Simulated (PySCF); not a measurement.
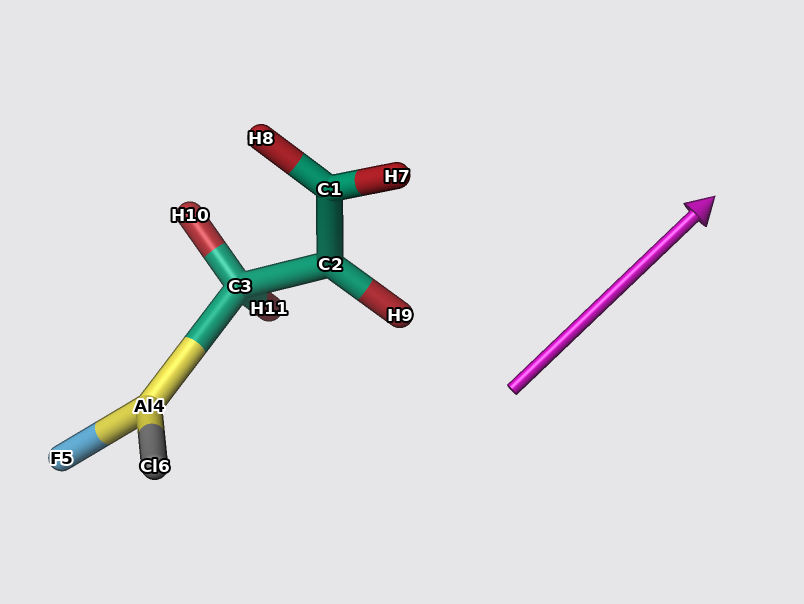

The arrow beside the molecule shows the direction of the dipole moment, from the negative to the positive end (its length means nothing). The computed structure is the end point of a GFN2-xTB optimisation. No frequency run is at hand to confirm it as a minimum. Properties computed with PBE0/def2-SVPD, gas phase (PySCF 2.14.0).

How large is the dipole moment?

1.60 D; it points from the side of F5 to the side of H7 (the outermost atoms at the two ends).

The geometry is semi-empirical. Around Al such bond lengths and angles can be off by a tenth of an ångström or more and by several degrees, and values that hang on the shape move with them.

The TDDFT PBE0/def2-SVPD run behind this (11 atoms in its input) took 38 s on one thread of Arm Neoverse N1, with a peak memory of 0.7 GiB. The host was shared with other jobs.
